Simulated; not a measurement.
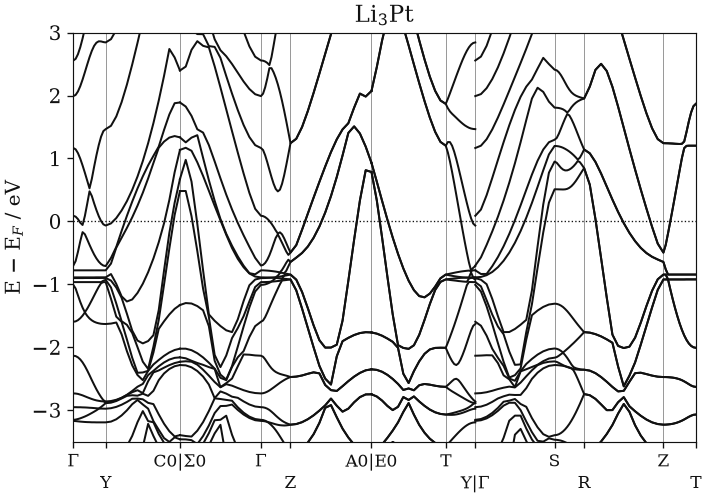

Band structure. Energies are counted from the Fermi level.

Calculation on Li₃Pt, space group Cmcm, 8 atoms in the cell; a = 6.74 Å, b = 6.74 Å, c = 7.23 Å, α = 90.00°, β = 90.00°, γ = 156.46°.

Method: DFT PBE, scalar-relativistic, plane waves, PAW, no spin polarisation, 14×14×6 k mesh, 420 eV cutoff.

Is there a gap at the Fermi level?

Answer. A metal: 6 bands cross the Fermi level along this path.

Which levels at T lie nearest to the Fermi level?

Answer. At T the nearest levels lie 0.84 eV below and 1.20 eV above the Fermi level.

On which lines of the path do bands cross the Fermi level?

Answer. Bands cross the Fermi level on Γ–Y, Y–C0, Σ0–Γ, Γ–Z, Z–A0, E0–T, T–Y, Γ–S, R–Z and Z–T, and not on S–R.

The structure is an invented one, so it need not be a known or stable phase. Spin-orbit coupling is left out, which matters for Pt.

The PBE single point behind this (8 atoms in its input) took 38 s of wall time on 4 threads of Intel Xeon 6975P-C (Granite Rapids), with a peak memory of 1.7 GiB. The host was shared with other jobs. The program was a development build.
